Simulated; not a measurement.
**ClH2OSi2 (SMILES [SiH2]O[Si]Cl) (doublet): density, localisation and related maps**

The calculation's input:

```
crystal:
  periodic: [false, false, false]
  atoms:
    - {symbol: Cl, position_ang: [-1.813088, 0.326728, -2.085661]}
    - {symbol: O, position_ang: [-0.205770, -2.022203, -1.208562]}
    - {symbol: Si, position_ang: [-1.813859, -1.565638, -1.045226]}
    - {symbol: Si, position_ang: [1.299658, -1.532723, -1.839996]}
    - {symbol: H, position_ang: [1.655899, -0.171128, -1.301168]}
    - {symbol: H, position_ang: [2.309550, -2.560935, -1.403207]}
basis:
  gaussian: {orbitals: def2-TZVPD}
magnetization: {spin_polarized: true, initial_magnetization: 1}
hamiltonian: {xc: pbe0}
output: {forces: true, orbitals: {seedname: orbitals}}
```

Run with:

```sh
dft run input.yaml --threads 1 --pin off --max-ram 2610MiB --events-out events.jsonl --progress --plain --runs-dir runs
```

Geometry: BLYP-D3(BJ)/def2-SVP.

All numbers below come from an electronic-structure code, isolated molecule in a Gaussian basis; Kohn-Sham density functional theory, functional PBE0.

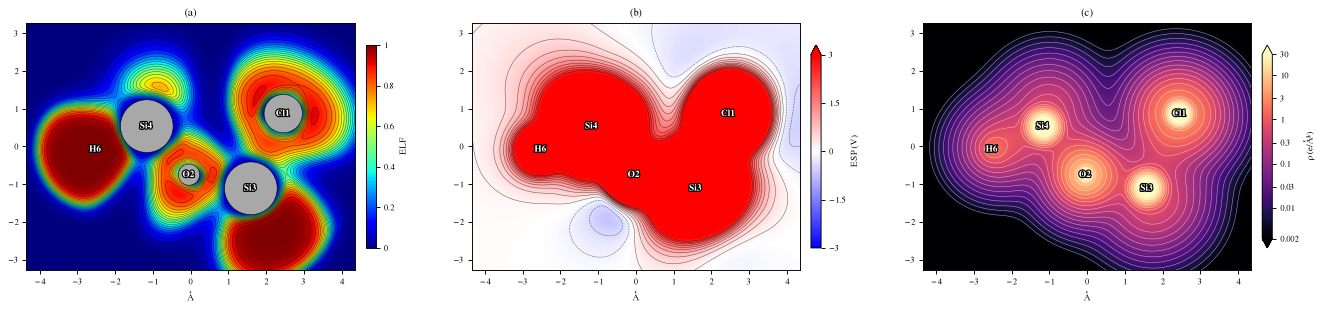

Figure 1. (a) electron localisation function; (b) electrostatic potential; (c) electron density on the plane of atoms Si3, O2 and Si4. Grey discs cover the atomic cores in the ELF map.

Question: Describe what can be read from this map.

Answer:
- The plane passes through Cl, O, Si and H nuclei.
- Si–O (1.68 Å): ρ is about 1 e/Å³ halfway; the ELF peaks at about 0.85 between the atoms; a shared but strongly polarised pair.
- Si–Cl (2.16 Å): ρ at the midpoint is about 0.75 e/Å³; the ELF peaks at about 0.85 between the atoms: a polar covalent bond.
- Si–H (1.51 Å): the density is about 0.8 e/Å³ at the midpoint; the ELF climbs to about 1 towards the hydrogen, as it does in any bond to H.
- The ELF also peaks beside Si3, O2 and Cl1, away from the bonds: non-bonding electrons, paired or unpaired.
- In this plane, outside the dense part of the molecule, the potential is most negative (−0.7 V) near O2.

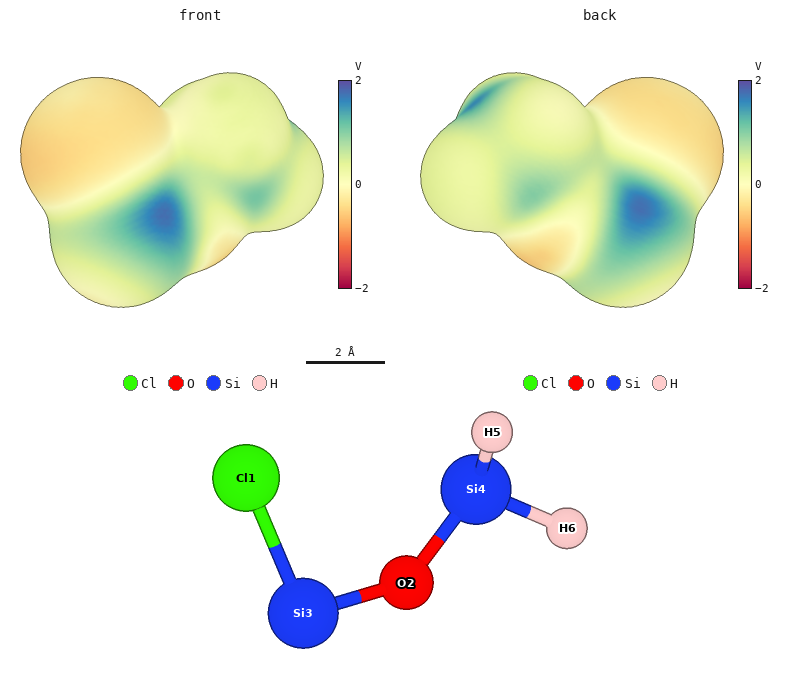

Figure 2. The molecular electrostatic potential painted on the density surface at 0.002 e/bohr³, seen from the front and from behind; red is negative and blue positive. The bare structure is drawn below in the same view.

Question: Which sites attract a positive test charge, and which a negative one?

Answer: A positive charge is drawn to the negative regions and a negative charge to the positive ones. The most negative region (about −0.5 V) lies over Cl1 and O2, the most positive (about +1.7 V) over Si3.

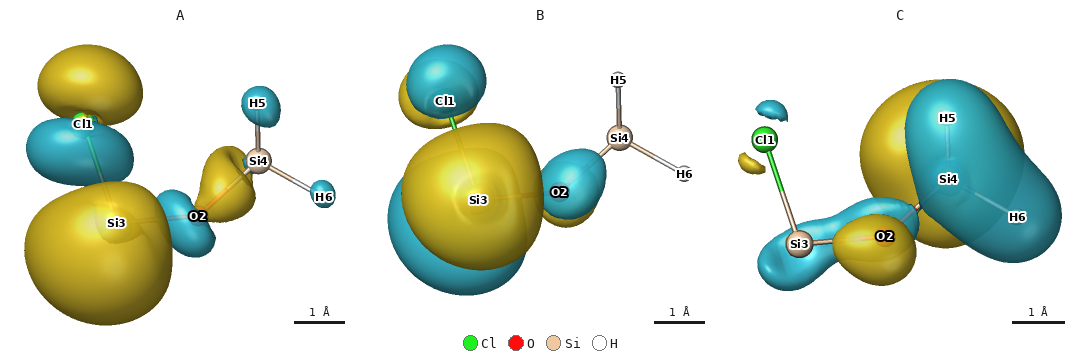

Figure 3. Three frontier orbitals at ±0.08 Å⁻³ᐟ² (yellow and cyan are the two phases), in no order.

Question: Which picture is the HOMO−1, the HOMO and the LUMO? All are α orbitals.

Answer: A is the HOMO−1 (α) (−7.84 eV). Its weight (Hirshfeld) is mainly on Si3 (about 65 %), Cl1 (about 25 %) and O2 (about 5 %). C is the HOMO (α) (−6.44 eV). Its weight (Hirshfeld) is mainly on Si4 (about 70 %), O2 (about 10 %), H6 (about 5 %) and H5 (about 5 %). B is the LUMO (α) (−2.39 eV). It lies mainly on Si3 (about 80 %), Cl1 (about 10 %) and O2 (about 10 %).

Question: What is the gap between the highest occupied and lowest empty α orbitals?

Answer: 4.05 eV between the orbital energies.

Cost: the run behind this (6 atoms in its input) took 42 s of wall time on one thread of Intel Xeon at 2.5 GHz (Skylake/Cascade Lake). The host was shared, so the time is rough. The program was a development build.
